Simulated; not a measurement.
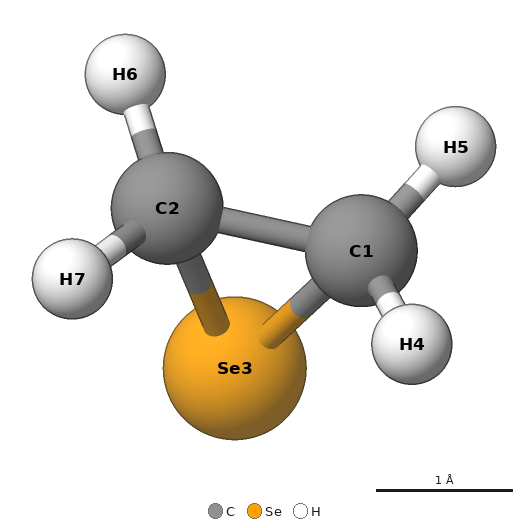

The picture comes from a calculation with the program.

The view is orthographic, and the bar gives the scale. Geometry: moved along internal coordinates away from the minimum.

Give an XYZ file in the frame of the picture: x to the right, y up, z towards the viewer, origin at the mean of the atomic positions.

```xyz
7
C2H4Se
C    0.74  -0.09   0.08
C   -0.69   0.23   0.07
Se  -0.20  -0.96  -1.41
H    1.11  -0.78   0.83
H    1.44   0.68  -0.23
H   -1.00   1.21  -0.24
H   -1.39  -0.30   0.89
```

Time and hardware: the run behind this (7 atoms in its input) took 1.9 s on 2 threads (processor not recorded). The program was a development build.
